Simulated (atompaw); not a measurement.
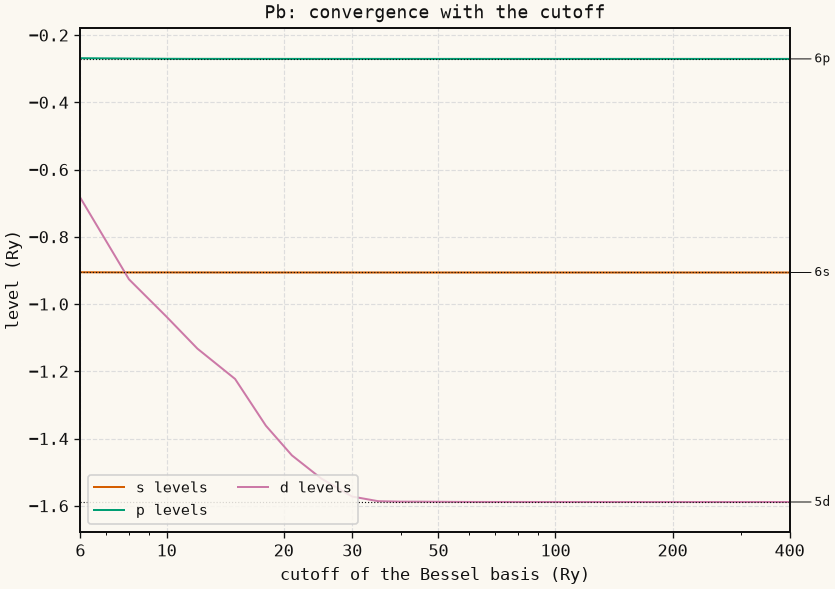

Fig. 1: The pseudo-atom Hamiltonian at the reference potential is diagonalised in spherical Bessel functions (20 bohr box) up to the cutoff. Curves: the lowest levels of each channel that holds a bound state. Dotted lines: the all-electron valence levels.

- Ghost states: no ghost state below the valence levels in the s, p, d, f channels. The curves of the valence states settle on the dotted lines.
- All-electron valence levels: 6s: -0.91 Ry; 6p: -0.27 Ry; 5d: -1.59 Ry.

# Run report: Pb, pseudopotential generation

System: lead (Pb, Z = 82), core [Xe] 4f14, reference valence 5d10 6s1.75 6p2.25, valence charge 14.
Method: PAW (atompaw) potential, PBE, scalar-relativistic, made with atompaw 4.2.0.5.

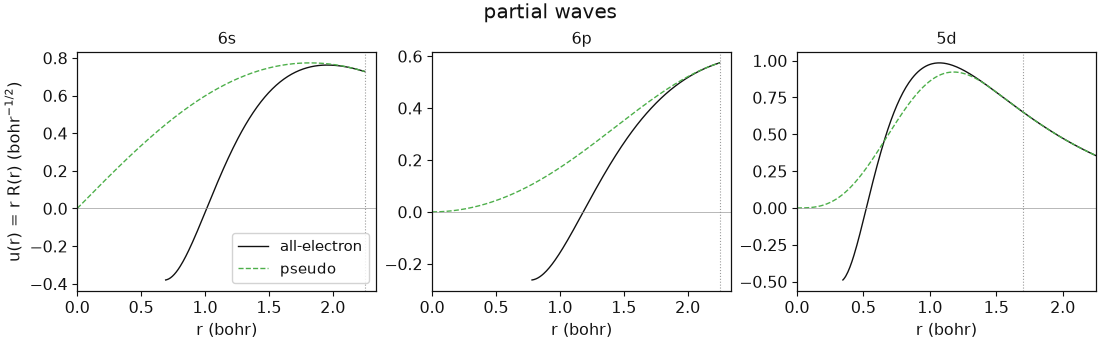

Fig. 2: Partial waves u(r) = r R(r), all-electron (solid) and pseudo (dashed). Dotted lines mark the matching radii. The innermost oscillations of some all-electron curves aren't drawn. Pseudo-waves: 6s has no node; 6p has no node; 5d has no node.

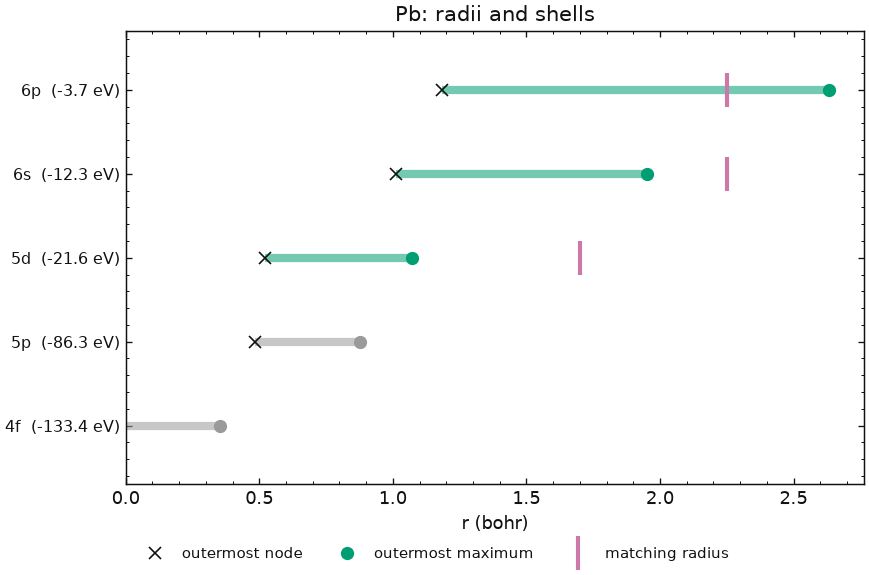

Fig. 3: Outer shells of the all-electron reference atom: each bar runs from the outermost node (or the nucleus) to the outermost maximum of u(r); the tick is the radius chosen for the pseudo-wave. Shells without a tick have no pseudo-wave of their own. Levels, nodes and maxima are from ld1.x, scalar-relativistic.

- Radii against the shells: 5d: 1.70 bohr, outside the maximum; 6s: 2.25 bohr, outside the maximum; 6p: 2.25 bohr, between node and maximum.

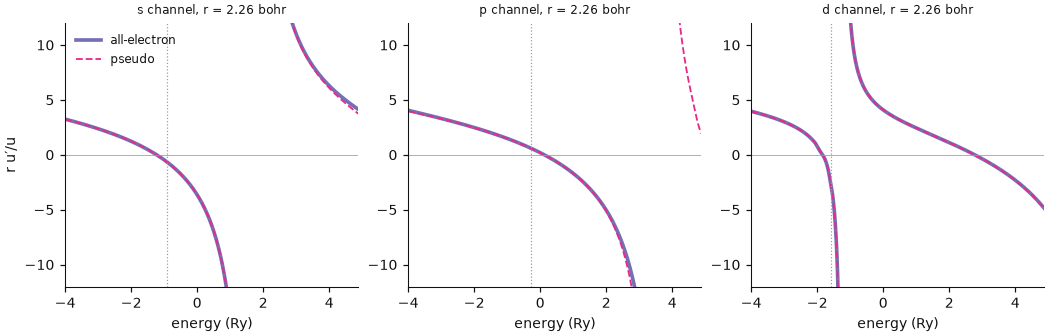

Fig. 4: Logarithmic derivatives r u′/u at the test radius against energy, all-electron atom (solid) and pseudo-atom (dashed). Here u = r R(r). The dotted line marks the reference energy of the channel.

- Zeros of the logarithmic derivative: s: all-electron -1.2 Ry, pseudo -1.2 Ry; p: all-electron 0.1 Ry, pseudo 0.1 Ry; d: all-electron -1.8 and 2.8 Ry, pseudo -1.8 and 2.8 Ry.
- Ghost states: the plot shows none: pseudo and all-electron curves have the same branches in all channels drawn. The separate test gives: no ghost state below the valence levels in the s, p, d, f channels.

Input and output of the run follow.

## Input file
```
Pb 82
GGA-PBE scalarrelativistic loggrid 2001 logderivrange -4 5 226
6 6 5 4 0 0
6 0 1.75
6 1 2.25
0 0 0
c
c
c
c
c
v
c
c
c
c
v
c
c
v
c
2
2.25 1.90 2.15 2.22
y
1.1
n
y
0.2
n
y
-1.15
n
custom rrkj gramschmidtortho sinc
bessel
2.25
2.25
2.25
2.25
1.70
2.25
```

The lines that ask for output files, and the closing END, are left off the end of the input.

Launched with:
```bash
atompaw < Pb.input > Pb.log
```

## Output
```
 Completed calculations for Pb (AE)

 Exchange-correlation type: GGA, Perdew-Burke-Ernzerhof

 Radial integration grid is logarithmic
 r0 =   8.3947254E-05 h =   6.8836748E-03   n =      2001 rmax =   8.0000000E+01

 Scalar relativistic calculation

 AEatom converged in  36 iterations
   nz     =  82.00
   delta  =       9.327095770144E-15

 All Electron Orbital energies:
  n  l      occupancy      energy
  1  0      2.0000000E+00 -6.4781042E+03
  2  0      2.0000000E+00 -1.1586916E+03
  3  0      2.0000000E+00 -2.7817299E+02
  4  0      2.0000000E+00 -6.3007707E+01
  5  0      2.0000000E+00 -1.0630233E+01
  6  0      1.7500000E+00 -9.0612904E-01
  2  1      6.0000000E+00 -9.9367908E+02
  3  1      6.0000000E+00 -2.3087021E+02
  4  1      6.0000000E+00 -4.7509737E+01
  5  1      6.0000000E+00 -6.3431982E+00
  6  1      2.2500000E+00 -2.7086300E-01
  3  2      1.0000000E+01 -1.8268375E+02
  4  2      1.0000000E+01 -2.9587769E+01
  5  2      1.0000000E+01 -1.5886841E+00
  4  3      1.4000000E+01 -9.8018746E+00

 Total energy
   Total                    :   -41763.65896814525331

 ---
 Completed calculations for Pb (SC)

 Exchange-correlation type: GGA, Perdew-Burke-Ernzerhof

 Radial integration grid is logarithmic
 r0 =   8.3947254E-05 h =   6.8836748E-03   n =      2001 rmax =   8.0000000E+01

 Scalar relativistic calculation

 SCatom converged in   5 iterations
   nz     =  82.00
   delta  =       9.269144002533E-15

 Valence Electron Orbital energies:
  n  l      occupancy      energy
   6  0      1.7500000E+00 -9.0612904E-01
   6  1      2.2500000E+00 -2.7086300E-01
   5  2      1.0000000E+01 -1.5886841E+00

 Total energy
   Total                    :   -41763.65896807560057
   Valence                  :     -870.12300172104347

 PAW parameters:
       lmax =            2
         rc =    2.2619946957977461
        irc =         1483
   rc_shape =    1.9043641891767058
    rc_vloc =    2.1555792419468931
    rc_core =    2.2310652650244944
   Vloc: truncated form - Vps(r)=A.sin(qr)/r for r<rc
   Projector type: RRKJ pseudization + Gram-Schmidt ortho.
   Sinc^2 compensation charge shape zeroed at   1.9044E+00

 Number of basis functions     6
 No.   n  nodes  l      Energy         Cp coeff         Occ
  1    6    5    0   -0.9061290E+00  0.1000000E+01  0.1750000E+01
  2  999    6    0    0.1100000E+01  0.4102737E-01  0.0000000E+00
  3    6    4    1   -0.2708630E+00  0.1000000E+01  0.2250000E+01
  4  999    5    1    0.2000000E+00  0.2551003E-02  0.0000000E+00
  5    5    2    2   -0.1588684E+01  0.1000000E+01  0.1000000E+02
  6  999    3    2   -0.1150000E+01  0.2057512E-01  0.0000000E+00

 Eigenvalues of overlap operator (in the basis of projectors):
    1        2.99727434E-02
    2        7.83527281E-02
    3        6.99661043E-01
    4        1.69965967E+00
    5        4.78665033E+00
    6        7.25946488E+00

 Orbital leakage outside PAW augmentation regions
   orb  is_core?  %out_of_sphere
   1 0    T           0.00
   2 0    T           0.00
   3 0    T           0.00
   4 0    T           0.00
   5 0    T           0.02
   6 0    F          46.66
   2 1    T           0.00
   3 1    T           0.00
   4 1    T           0.00
   5 1    T           0.22
   6 1    F          79.75
   3 2    T           0.00
   4 2    T           0.00
   5 2    F           5.09
   4 3    T           0.00

 Summary of PAW energies
   Total valence energy     :   -870.10158523276993
   Smooth energy            :     99.99821977768428
   One center               :   -970.09980501045425
   Smooth kinetic           :     55.92603943536182
   Vloc energy              :     29.00973695164468
   Smooth exch-corr         :    -13.66547777939030
   One-center xc            :   -759.06220747435782
```

## Results in brief

- outcome: generated
- cutoffs needed: 45 Ry and 80 Ry (the cutoffs, on a coarse ladder, from which the occupation-weighted sum of valence levels, in a spherical-Bessel basis at the reference potential, stays within 10 and 1 mRy of its value at 400 Ry); ghost states and empty shells don't enter this sum
- ghost test: no ghost state below the valence levels in the s, p, d, f channels (spherical-Bessel basis up to 400 Ry, 20 bohr box)
- lowest eigenvalue of the overlap operator S in a Bessel basis (separate test): 0.14 (d channel)
- overlap eigenvalues printed by atompaw (projector basis): 0.03, 0.0784, 0.7, 1.7, 4.79, 7.26
- share of each valence orbital outside the PAW sphere: 6s 47 %, 6p 80 %, 5d 5 %
- range over which the phases arctan(r u′/u) at the test radius agree within 0.05 rad (a looser test near the poles than one of phase shifts): s: over the whole range computed; p: up to about 4.0 Ry; d: over the whole range computed
- valence energy, all-electron and PAW: −870.1230 and −870.1016 Ry
- hardware: 1 CPU thread, shared host
- wall time: 38 s

## Notes

The PAW valence energy misses the all-electron one by 21 mRy, where the two should agree.
